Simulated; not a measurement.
## The 1T-PtSe2 bilayer (AA) between two gates

Wanted: Fermi level and gate voltage of the 1T-PtSe2 bilayer (AA) as it is charged.

Program: an electronic-structure code. Level of theory: plane-wave DFT, PBE-D3(BJ), built-in PAW, in the first sound run; inputs show where later runs differ. Results are calculated unless marked as measured.

## (1) The starting structure

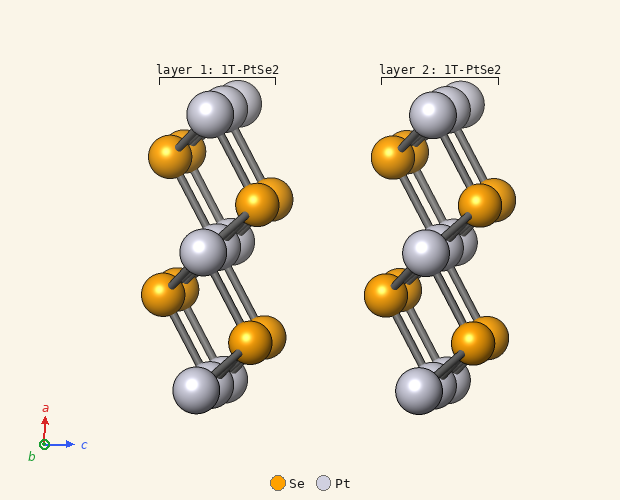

Start, viewed from the side, with the c axis across the page; selenium orange, platinum light grey. 2×2×1 cells are drawn. Some periodic images of atoms are drawn too.

The cell holds 6 atoms: 4 Se and 2 Pt. Its edges and angles: a = 3.750 Å, b = 3.750 Å, c = 46.235 Å, α = 90.0°, β = 90.0°, γ = 120.0°. Regions: layer 1: 1T-PtSe2, 3 atoms (2 Se and 1 Pt); layer 2: 1T-PtSe2, 3 atoms (2 Se and 1 Pt). Vacuum lies along c.

## (2) Relaxation

The starting cell is a guess, so the in-plane lattice and the atoms are relaxed first, with the slab cut off from its images along the normal.

The input, input.yaml:

```yaml
crystal:
  lattice:
    - [3.75, 0.0, 0.0]
    - [-1.875, 3.2475952642, 0.0]
    - [0.0, 0.0, 46.23543559]
  atoms:
    - { symbol: Se, position: [0.6666666667, 0.3333333333, 0.4174287482] }
    - { symbol: Pt, position: [0.0, 0.0, 0.4419523389] }
    - { symbol: Se, position: [0.3333333333, 0.6666666667, 0.4664759295] }
    - { symbol: Se, position: [0.6666666667, 0.3333333333, 0.5335240705] }
    - { symbol: Pt, position: [0.0, 0.0, 0.5580476611] }
    - { symbol: Se, position: [0.3333333333, 0.6666666667, 0.5825712518] }
  periodic: [true, true, false]
kpoints:
  mp_grid: { grid: [12, 12, 1] }
hamiltonian:
  xc: pbe
  dispersion: d3bj
scf:
  occupations: { method: fermi_dirac, width: 0.05 }
  convergence: { dr2_threshold: 1.0e-09 }
relax:
  f_tol: 0.004
  max_steps: 90
  cell: {}
output:
  write_potential: true
  write_density: true
  volumetric_format: npy
```

The run is started by

```bash
> dft run input.yaml --threads 4 --pin off --max-ram 16384MiB --backend cpu --events-out ev --progress --plain --runs-dir out
```

Numbers of over 12 decimals in the logs are rounded to 6 here.

Log:

```text
Warning: relax.cell: scf.convergence.dr2_threshold = 1e-9 eV is looser than the 1.92920717431e-10 eV advised for a relaxation that steers and ends on the stress (1e-10 eV for each atom of the cell: 6, times the square of relax.cell.stress_2d_tol = 0.05 N/m over 17.6 Å (the atoms' height at the walk's start and 5 Å past either face), 2.835e-2 GPa, over a crystal's default 0.05). What an SCF threshold leaves in a stress goes as its square root, and in the free energy as the threshold itself, and one threshold admits the most on a small cell: [figures from the program's tests cut] Set scf.convergence.dr2_threshold to 1.92920717431e-10 eV or tighter. [rest of the remark cut]
Engine: dft, aarch64-unknown-linux-gnu
Pseudopotentials: kind: paw
Pseudopotential: Se, paw, valence charge 16, recommended cutoff 420 eV (normal), Se.paw
Pseudopotential: Pt, paw, valence charge 18, recommended cutoff 420 eV (normal), Pt.paw
Functional definition: PBE
  parameter kappa = 0.804
  parameter beta = 0.066725
  exchange = pbe_x(kappa = kappa, mu = beta*pi^2/3)
  correlation = pbe_c(beta = beta)
Crystal: 6 atoms, lattice volume = 563.077 Å³
Basis set: ecut = 420 eV, 11087 PW (Γ), exchange–correlation on 54×54×640 points (8 copies of the dense FFT grid, shifted against one another)
Bands: 60, of which v1, the nominal top of the filled ones, is band 50 counted from 1 (49 counted from 0)
Symmetry: 12 space group operations
Space group: P-3m1 (ITA 164), of the structure as read, at distance tolerance 8.3e-5 Å
k-points: 19 of 144
Non-local potential: Se, projectors of the file, l = 0: 2, l = 1: 2, l = 2: 3, l = 3: 1
Non-local potential: Pt, projectors of the file, l = 0: 3, l = 1: 2, l = 2: 2, l = 3: 1
PAW form: soft (Blöchl's): semilocal exchange-correlation on the pseudo side does not see the compensation charge
PAW one-centre angular grid: Se, 590 points (default); XC on 64 Gauss nodes
PAW one-centre angular grid: Pt, 590 points (default); XC on 64 Gauss nodes
Initial density: superposition of atomic densities (neutral atoms: chi_scale 0, normalization atom), corrected by the library's trained network
Initial wavefunctions: pseudopotential atomic-orbital guess
Functional: x = pbe(κ = 0.804, μ = 0.219515), c = pbe(β = 0.066725)
SCF iter   1: F=—  HF=-46926.194299 eV  |F-HF|=—  |Δ(HF+E_count)|=         —  Δρ=1.65e-3  dr2=2.86e-2  ethr=1.77e-3  ⟨swp⟩=14.4  Hψ=6490  notcnv=0  defer=14
preconditioner: auto → Resta (q_TF=auto, 2.045 Å⁻¹)  ε∞=2.1  [insulator: Δε(μ)=0.683 eV  Ē_g=10.028 eV  σ=0.050 eV  W_gap=1.00  n_scr=84 (ndim 8)  ℏωp=10.4 eV  f_vac=0.760  D(μ)=0.01/eV (n_scr^D=0)  ε∞_Penn≈2.1  vacuum switching on, ρ_ref=7.3e-3 e/Å³]
SCF iter   2: F=—  HF=-46926.178196 eV  |F-HF|=—  |Δ(HF+E_count)|=   1.61e-2  Δρ=9.72e-4  dr2=2.32e-2  ethr=2.86e-5  ⟨swp⟩=4.0  Hψ=3014  notcnv=0  defer=71
SCF iter   3: F=—  HF=-46926.177025 eV  |F-HF|=—  |Δ(HF+E_count)|=   1.17e-3  Δρ=6.13e-4  dr2=1.07e-2  ethr=2.32e-5  ⟨swp⟩=3.0  Hψ=1715  notcnv=0  defer=71
SCF iter   4: F=—  HF=-46926.176264 eV  |F-HF|=—  |Δ(HF+E_count)|=   7.60e-4  Δρ=2.77e-4  dr2=1.46e-3  ethr=1.07e-5  ⟨swp⟩=2.1  Hψ=1412  notcnv=0  defer=71
SCF iter   5: F=—  HF=-46926.176268 eV  |F-HF|=—  |Δ(HF+E_count)|=   3.89e-6  Δρ=6.62e-5  dr2=6.57e-5  ethr=1.46e-6  ⟨swp⟩=2.8  Hψ=1636  notcnv=0  defer=71
SCF iter   6: F=—  HF=-46926.176297 eV  |F-HF|=—  |Δ(HF+E_count)|=   2.90e-5  Δρ=2.45e-5  dr2=3.01e-6  ethr=6.57e-8  ⟨swp⟩=3.2  Hψ=1919  notcnv=0  defer=71
SCF iter   7: F=—  HF=-46926.176428 eV  |F-HF|=—  |Δ(HF+E_count)|=   1.30e-4  Δρ=9.64e-6  dr2=5.83e-7  ethr=3.01e-9  ⟨swp⟩=3.9  Hψ=2836  notcnv=0  defer=72
SCF iter   8: F=—  HF=-46926.176428 eV  |F-HF|=—  |Δ(HF+E_count)|=   3.72e-7  Δρ=2.30e-6  dr2=3.12e-8  ethr=5.83e-10  ⟨swp⟩=3.0  Hψ=1829  notcnv=0  defer=72
SCF iter   9: F=—  HF=-46926.176428 eV  |F-HF|=—  |Δ(HF+E_count)|=   2.59e-8  Δρ=5.01e-7  dr2=2.01e-9  ethr=3.12e-11  ⟨swp⟩=3.5  Hψ=2400  notcnv=0  defer=72
SCF iter  10: F=-46926.176428 eV  HF=-46926.176428 eV  |F-HF|=1.27e-9  |Δ(HF+E_count)|=   5.46e-9  Δρ=1.42e-7  dr2=8.46e-11  ethr=1.00e-12  ⟨swp⟩=12.3  Hψ=8309  notcnv=0
SCF 1 converged in 10 iterations: F = -46926.176428 eV  dr2 = 8.46e-11
  greatest PAW one-centre occupation: 1.000 electrons in one spin orbital (limit 2), on the Pt atom at site 4 (counted from 0), in its partial waves of l = 0
relax step   1: F+E_penalty+E_count = -46926.17642798 eV  Δ(F+E_penalty+E_count) = +0.000e0 eV  max|allowed force component| = 2.160e0 eV/Å  Δτ_max = 0.0000 Å  P = +10.863 N/m  Ω = 563.077 Å³  fix = [c, alpha, beta]  reactions: c +0.000 N/m  (10 SCF iters, accepted)
Crystal: 6 atoms, lattice volume = 566.117 Å³
Basis set: ecut = 420 eV, 11111 PW (Γ), exchange–correlation on 54×54×640 points (8 copies of the dense FFT grid, shifted against one another)
Initial density: handed on by an earlier stage of this run
Initial wavefunctions: those handed on with the density
iter 1 solved again at ethr=1.22e-4 eV; its pass at ethr=3.10e-3 eV (dr2=1.22e-1 eV) is discarded
SCF iter   1: F=—  HF=-46926.886660 eV  |F-HF|=—  |Δ(HF+E_count)|=         —  Δρ=6.07e-3  dr2=1.23e-1  ethr=1.22e-4  ⟨swp⟩=4.1  Hψ=6272  notcnv=0
preconditioner: auto → LDOS  [insulator: Δε(μ)=0.378 eV  Ē_g=9.422 eV  σ=0.050 eV  W_gap=0.96  n_scr=84 (ndim 8)  ℏωp=10.4 eV  f_vac=0.753  D(μ)=0.10/eV (n_scr^D=2)  ε∞_Penn≈2.2  β→1.0]
SCF iter   2: F=—  HF=-46926.917779 eV  |F-HF|=—  |Δ(HF+E_count)|=   3.11e-2  Δρ=3.98e-3  dr2=2.61e-1  ethr=1.22e-4  ⟨swp⟩=5.1  Hψ=2821  notcnv=0  defer=1
preconditioner: auto → Resta (q_TF=auto, 2.044 Å⁻¹)  ε∞=2.2  [insulator: Δε(μ)=0.534 eV  Ē_g=9.337 eV  σ=0.050 eV  W_gap=0.99  n_scr=84 (ndim 8)  ℏωp=10.4 eV  f_vac=0.754  D(μ)=0.02/eV (n_scr^D=0)  ε∞_Penn≈2.2  vacuum switching on, ρ_ref=6.3e-3 e/Å³  β→0.5]
SCF iter   3: F=—  HF=-46926.871086 eV  |F-HF|=—  |Δ(HF+E_count)|=   4.67e-2  Δρ=1.72e-3  dr2=3.53e-2  ethr=1.22e-4  ⟨swp⟩=4.7  Hψ=2667  notcnv=0  defer=49
SCF iter   4: F=—  HF=-46926.869296 eV  |F-HF|=—  |Δ(HF+E_count)|=   1.79e-3  Δρ=8.05e-4  dr2=1.57e-2  ethr=3.53e-5  ⟨swp⟩=2.6  Hψ=1534  notcnv=0  defer=55
SCF iter   5: F=—  HF=-46926.868158 eV  |F-HF|=—  |Δ(HF+E_count)|=   1.14e-3  Δρ=3.08e-4  dr2=3.02e-4  ethr=1.57e-5  ⟨swp⟩=2.0  Hψ=1338  notcnv=0  defer=55
SCF iter   6: F=—  HF=-46926.868253 eV  |F-HF|=—  |Δ(HF+E_count)|=   9.49e-5  Δρ=1.17e-4  dr2=5.13e-5  ethr=3.02e-7  ⟨swp⟩=3.3  Hψ=1982  notcnv=0  defer=55
SCF iter   7: F=—  HF=-46926.868332 eV  |F-HF|=—  |Δ(HF+E_count)|=   7.97e-5  Δρ=4.01e-5  dr2=1.02e-5  ethr=5.13e-8  ⟨swp⟩=3.1  Hψ=1906  notcnv=0  defer=55
[...]
SCF iter   9: F=—  HF=-46926.923732 eV  |F-HF|=—  |Δ(HF+E_count)|=   1.07e-4  Δρ=2.38e-6  dr2=1.69e-8  ethr=2.42e-10  ⟨swp⟩=3.9  Hψ=2584  notcnv=0  defer=55
SCF iter  10: F=—  HF=-46926.923732 eV  |F-HF|=—  |Δ(HF+E_count)|=   3.21e-8  Δρ=5.30e-7  dr2=1.12e-9  ethr=1.69e-11  ⟨swp⟩=3.2  Hψ=1985  notcnv=0  defer=55
SCF iter  11: F=-46926.923732 eV  HF=-46926.923732 eV  |F-HF|=4.58e-10  |Δ(HF+E_count)|=   2.90e-9  Δρ=1.03e-7  dr2=7.50e-11  ethr=1.00e-12  ⟨swp⟩=11.3  Hψ=7970  notcnv=0
SCF 3 converged in 11 iterations: F = -46926.923732 eV  dr2 = 7.50e-11
relax step   3: F+E_penalty+E_count = -46926.92373175 eV  Δ(F+E_penalty+E_count) = -5.529e-2 eV  max|allowed force component| = 1.899e-1 eV/Å  Δτ_max = 0.1948 Å  P = +0.030 N/m  Ω = 556.236 Å³  energy of the carried Pulay correction = +3.368e-4 eV  fix = [c, alpha, beta]  reactions: c +0.000 N/m  (11 SCF iters, accepted)
[...]
relax step   4: F+E_penalty+E_count = -46926.92712343 eV  Δ(F+E_penalty+E_count) = -3.392e-3 eV  max|allowed force component| = 4.769e-2 eV/Å  Δτ_max = 0.0376 Å  P = -0.024 N/m  Ω = 558.305 Å³  energy of the carried Pulay correction = +2.345e-4 eV  fix = [c, alpha, beta]  reactions: c -0.000 N/m  (9 SCF iters, accepted)
[...]
relax step   5: F+E_penalty+E_count = -46926.92764267 eV  Δ(F+E_penalty+E_count) = -5.192e-4 eV  max|allowed force component| = 1.486e-2 eV/Å  Δτ_max = 0.0209 Å  P = +0.083 N/m  Ω = 558.496 Å³  energy of the carried Pulay correction = +2.251e-4 eV  fix = [c, alpha, beta]  reactions: c +0.000 N/m  (9 SCF iters, accepted)
[...]
relax step   6: F+E_penalty+E_count = -46926.92766410 eV  Δ(F+E_penalty+E_count) = -2.143e-5 eV  max|allowed force component| = 1.956e-3 eV/Å  Δτ_max = 0.0014 Å  P = +0.008 N/m  Ω = 558.594 Å³  energy of the carried Pulay correction = +2.202e-4 eV  fix = [c, alpha, beta]  reactions: c +0.000 N/m  (7 SCF iters, accepted)
Basis set: ecut = 420 eV, 10955 PW (Γ), exchange–correlation on 50×50×640 points (8 copies of the dense FFT grid, shifted against one another)
Initial wavefunctions: pseudopotential atomic-orbital guess (no wavefunctions were taken with the density)
iter 1 solved again at ethr=9.03e-7 eV; its pass at ethr=3.10e-3 eV (dr2=9.03e-4 eV) is discarded
SCF iter   1: F=—  HF=-46926.927387 eV  |F-HF|=—  |Δ(HF+E_count)|=         —  Δρ=6.93e-6  dr2=4.99e-8  ethr=9.03e-7  ⟨swp⟩=6.2  Hψ=10781  notcnv=0
eigensolver tolerance schedule: the retry pair's looser diagonalisation over-reported the residual by 18069.33 of it (diagonalisation noise at an unbounded share of the residual, at the tolerance the schedule requests for it); recorded, not acted on — ethr = c·dr2/N_el stays at c = 1.0e-1
preconditioner: auto → LDOS  [insulator: Δε(μ)=0.255 eV  Ē_g=9.587 eV  σ=0.050 eV  W_gap=0.85  n_scr=84 (ndim 8)  ℏωp=10.4 eV  f_vac=0.762  D(μ)=0.30/eV (n_scr^D=4)  ε∞_Penn≈2.2  β→1.0]
SCF iter   2: F=—  HF=-46926.927462 eV  |F-HF|=—  |Δ(HF+E_count)|=   7.52e-5  Δρ=4.26e-6  dr2=1.38e-7  ethr=4.99e-11  ⟨swp⟩=5.9  Hψ=4389  notcnv=0
SCF iter   3: F=—  HF=-46926.927462 eV  |F-HF|=—  |Δ(HF+E_count)|=   1.07e-8  Δρ=3.74e-6  dr2=1.51e-7  ethr=4.99e-11  ⟨swp⟩=3.0  Hψ=2445  notcnv=0
SCF iter   4: F=—  HF=-46926.927462 eV  |F-HF|=—  |Δ(HF+E_count)|=   1.50e-8  Δρ=1.35e-6  dr2=1.62e-8  ethr=4.99e-11  ⟨swp⟩=3.0  Hψ=1812  notcnv=0
SCF iter   5: F=—  HF=-46926.927462 eV  |F-HF|=—  |Δ(HF+E_count)|=   1.22e-9  Δρ=3.87e-7  dr2=2.57e-9  ethr=1.62e-11  ⟨swp⟩=2.2  Hψ=1530  notcnv=0
SCF iter   6: F=—  HF=-46926.927462 eV  |F-HF|=—  |Δ(HF+E_count)|=  3.93e-10  Δρ=1.77e-7  dr2=1.13e-9  ethr=2.57e-12  ⟨swp⟩=3.0  Hψ=1755  notcnv=0
SCF iter   7: F=-46926.927462 eV  HF=-46926.927462 eV  |F-HF|=5.17e-10  |Δ(HF+E_count)|=  1.02e-10  Δρ=7.52e-8  dr2=2.89e-11  ethr=1.00e-12  ⟨swp⟩=16.2  Hψ=7893  notcnv=0
SCF 7 converged in 7 iterations: F = -46926.927462 eV  dr2 = 2.89e-11
relax step   7: F+E_penalty+E_count = -46926.92746172 eV  Δ(F+E_penalty+E_count) = +2.024e-4 eV  max|allowed force component| = 1.959e-3 eV/Å  Δτ_max = 0.0000 Å  P = +0.005 N/m  Ω = 558.594 Å³  fix = [c, alpha, beta]  reactions: c +0.000 N/m  stress off target by 5.12e-3 N/m on what of the cell is left free  SCF on the basis re-selected at this cell (its energy is not comparable with the rows above)  (7 SCF iters)
basis re-selected at this cell: Δ(F+E_penalty+E_count) = +2.024e-4 eV, ΔP = -0.003 N/m vs the last step (what re-selecting the basis moved, of the pressure what is left beyond the Pulay correction that the steps carried, after the strain that the cell walked since its last selection, with what the two solves' SCF thresholds leave and, on support functions, any second-order correction that the steps lacked; it is no measure of the basis error at this ecutwfc). The dense FFT grid was sized anew with the basis: this SCF ran on 25×25×320 points, the steps before it on 27×27×320, so part of this shift can come from that change (see relax.cell in the input reference). [rest of the remark cut]
SCF converged after 7 iterations
Free energy (F): -46926.927462 eV
Harris-Foulkes:  -46926.927462 eV  (|F-HF|=5.17e-10)
Internal energy: -46926.924120 eV  (E = F + TS)
E sigma→0 (E₀):  -46926.925791 eV
Entropy (-TS):   -0.003342 eV (-0.557 meV/atom)
Fermi energy:    -4.691120 eV
--- Per-component energies (eV) ---
  E_band       = -3704.245354
  E_kinetic    = 1747.784530
  E_local      = -643866.574814  (includes V_loc(G=0)·N_el)
  E_nonlocal   = -1981.165947
  E_hartree    = 320550.417673
  E_xc         = -940.439518
  E_vxc        = -998.522711  (∫ρ·V_xc dr)
  E_paw        = -26555.764147  (= ΣΔE_a)
  E_vpaw       = 293.400563  (= ΣTr[D̂ρ^β])
  E_aug_tail   = -0.001979  (compensation charges beyond the density's cutoff)
  E_ewald      = 304121.129035
  E_disp       = -2.308954  (pairwise vdW)
  E_smearing   = -0.003342  (= −TS)
  E_closure    = -0.000000  (closes the sum)
  Σ components = -46926.927462   (vs F -46926.927462, Δ=0.00e0)
--- Forces (eV/Å), atoms counted from 1 ---
  atom   1  Se     0.00000000     0.00000000    -0.00123817
  atom   2  Pt     0.00000000    -0.00000000     0.00195922
  atom   3  Se     0.00000000    -0.00000000    -0.00101130
  atom   4  Se     0.00000000     0.00000000     0.00101130
  atom   5  Pt    -0.00000000     0.00000000    -0.00195922
  atom   6  Se    -0.00000000    -0.00000000     0.00123817
  max |Σ_I F_I| component: 7.70e-34 eV/Å
--- 2D stress c σ (N/m, compression-positive) ---
        0.005117       0.000000       0.000000
        0.000000       0.005117       0.000000
        0.000000       0.000000       0.000000
  P = ½ c Tr σ = 0.0051 N/m
--- Band table (eV; the first three rows and the last of 19) ---
  k-point 0: bands = [... 46 lower, -6.0330, -5.7148, -5.7148, -5.0683, -3.1250, -3.1250, -2.5951, -2.5951, ... 6 higher]
  k-point 1: bands = [... 46 lower, -6.0312, -5.8153, -5.7045, -4.8170, -3.5325, -3.2539, -3.0780, -2.6760, ... 6 higher]
  k-point 2: bands = [... 46 lower, -6.1120, -5.8882, -5.7536, -5.1608, -3.9760, -3.6321, -3.4796, -2.8325, ... 6 higher]
  k-point 18: bands = [... 46 lower, -6.9930, -6.9930, -6.5495, -6.5495, -4.3654, -4.3654, -3.2116, -3.2116, ... 6 higher]
  the weakly bound empty levels are not read free of the cell's end (no_gap_told)
--- Relaxed structure (6 steps of the walk, 6 accepted, 1 SCFs on fresh bases) ---
  F+E_penalty+E_count = -46926.92746172 eV   max|allowed force component| = 1.959e-3 eV/Å   (the final SCF, on the basis selected at the relaxed cell)
  cell:  # Å, volume = 558.5942 Å³
    - [3.735041, 0, 0]
    - [-1.867521, 3.234641, 0]
    - [0, 0, 46.23543559]
  atoms:
    - { symbol: Se, position: [0.666667, 0.333333, 0.418014] }
    - { symbol: Pt, position: [2.115339987103957e-18, 0, 0.446588] }
    - { symbol: Se, position: [0.333333, 0.666667, 0.474457] }
    - { symbol: Se, position: [0.666667, 0.333333, 0.525543] }
    - { symbol: Pt, position: [-2.1153399871040293e-18, 0, 0.553412] }
    - { symbol: Se, position: [0.333333, 0.666667, 0.581986] }
```

Elapsed: 76 s, on 4 threads of Arm Neoverse V1, shared host; peak memory 1.4 GiB; 5 min of CPU time.

Relaxation path:

| step | energy less that of the first step (eV) | largest force component (eV/Å) | volume (Å³) |
| --- | --- | --- | --- |
| 1 | 0.0000 | 2.1601 | 563.08 |
| 2 | -0.6920 | 0.2299 | 566.12 |
| 3 | -0.7473 | 0.1899 | 556.24 |
| 4 | -0.7507 | 0.0477 | 558.30 |
| 5 | -0.7512 | 0.0149 | 558.50 |
| 6 | -0.7512 | 0.0020 | 558.59 |
| 7* | -0.7510 | 0.0020 | 558.59 |

Relaxation steps marked * repeat the geometry before them on a plane-wave basis chosen anew for their cell, so energy and pressure can jump there.

The run keeps the 12 symmetry operations that it works with, so distortions that break them were not tested.

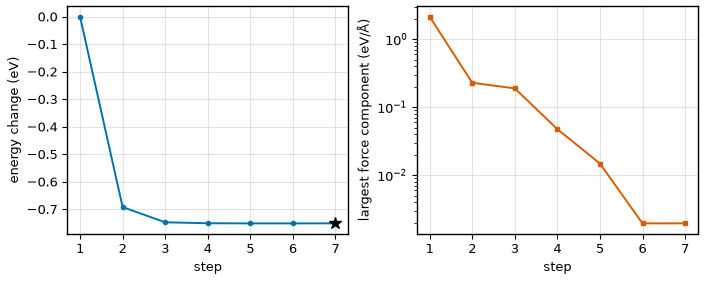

Energy and largest force along the relaxation. Stars mark steps on a basis chosen anew.

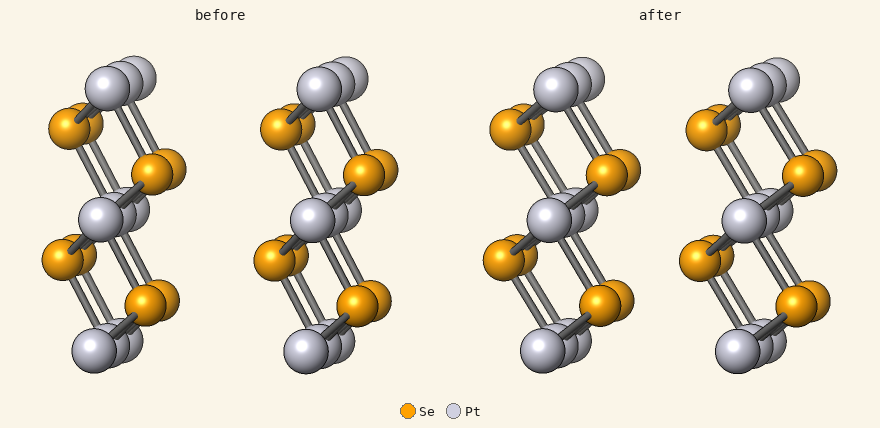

The structure before and after the relaxation, drawn at the same scale.

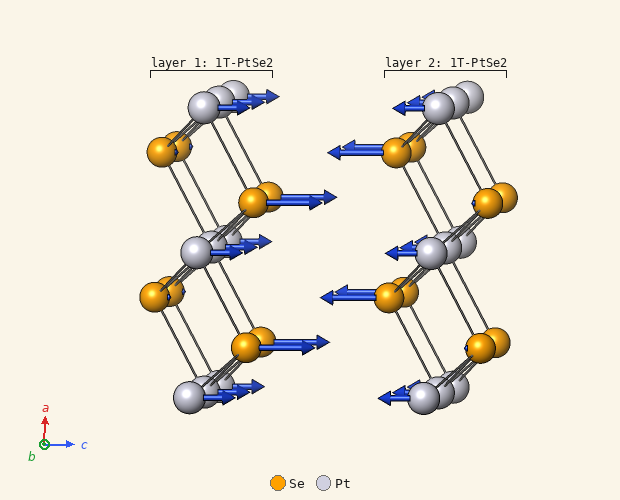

Displacements in the relaxation, exaggerated, measured against the changing cell; the longest in the cell stands for 0.37 Å. 2×2×1 cells are drawn. Some periodic images of atoms are drawn too.

| cell as run | before | after | change |
| --- | --- | --- | --- |
| a (Å) | 3.750 | 3.735 | -0.4 % |
| b (Å) | 3.750 | 3.735 | -0.4 % |

The atoms that moved most (Å, along periodic axes as changes of fractional coordinates times the final cell, across vacuum about the mean position):

| atom | dx | dy | dz | length |
| --- | --- | --- | --- | --- |
| Se3 | 0.000 | 0.000 | 0.369 | 0.369 |
| Se4 | 0.000 | 0.000 | -0.369 | 0.369 |
| Pt5 | 0.000 | 0.000 | -0.214 | 0.214 |
| Pt2 | 0.000 | 0.000 | 0.214 | 0.214 |
| Se1 | 0.000 | 0.000 | 0.027 | 0.027 |
| Se6 | 0.000 | 0.000 | -0.027 | 0.027 |

Final coordinates:

```xyz
6
Lattice="3.7350 0.0000 0.0000 -1.8675 3.2346 0.0000 0.0000 0.0000 46.2354" Properties=species:S:1:pos:R:3
Se    1.8675    1.0782   19.3271
Pt    0.0000    0.0000   20.6482
Se    0.0000    2.1564   21.9367
Se    1.8675    1.0782   24.2987
Pt    0.0000    0.0000   25.5872
Se    0.0000    2.1564   26.9084
```

Numbers from this step:

| Property | Result |
| --- | --- |
| energy at zero smearing | -46926.9258 eV |

The lattice constant a goes from 3.750 to 3.735 Å.

(Part 1 of 3 ends here.)

[Logs are printed without paths, hosts, clocks, repeated set-up lines and the standing remarks that a program may print on its own settings, such as how far it seeks lower states.]

[Hosts, paths, dates, database ids (printed as entryN), source tags and the programs' standing remarks are cut or masked in the printed files.]

[Maps of the electrostatic potential energy from the program leave out the sawtooth potential of an applied field or a dipole correction, so their vacuum need not be flat; planar profiles and work functions include it.]
